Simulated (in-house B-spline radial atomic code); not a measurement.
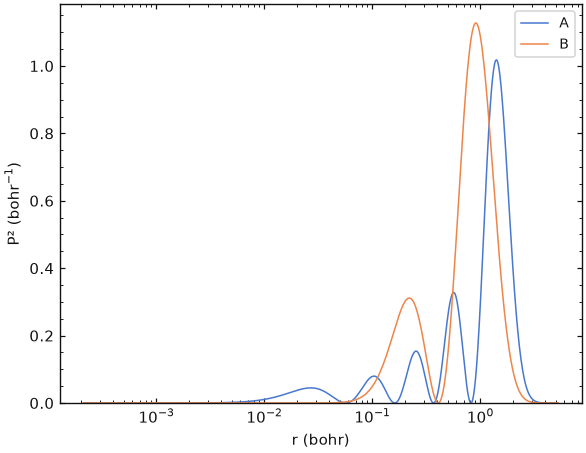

System: the americium ion Am⁸⁺, configuration [Xe] 4f14 5d10 5f3 6s2 6p4 (high spin). The calculation used an in-house B-spline radial code at this level: scalar-relativistic (spin-free one-electron X2C) exchange-only LDA (Slater), spin-polarised, spherical fractional occupations, Fermi nucleus, basis-set limit. Radial functions and radii carry no picture-change correction.

```
Z = 95
electrons = 87.0
configuration = [Xe] 4f14 5d10 5f3 6s2 6p4
hamiltonian = x2c
method = lda,
spin_polarised = True
nucleus = fermi
rms_radius = 5.9048
mass_number = 243
atomic_mass = 243.061379889
speed_of_light = 137.035999084
```

The plot shows the radial probability densities P² of 5f up and 6p up.

### Which curve belongs to which orbital?

A is 6p up; B is 5f up. 5f up: outer maximum at 0.908 bohr, ⟨r⟩ = 1.07 bohr, 1 node, eigenvalue −110.1 eV; 6p up: outer maximum at 1.41 bohr, ⟨r⟩ = 1.48 bohr, 4 nodes, eigenvalue −120.8 eV.

Time and hardware: the run behind this took 0.18 s (wall time) on one thread (processor not recorded).
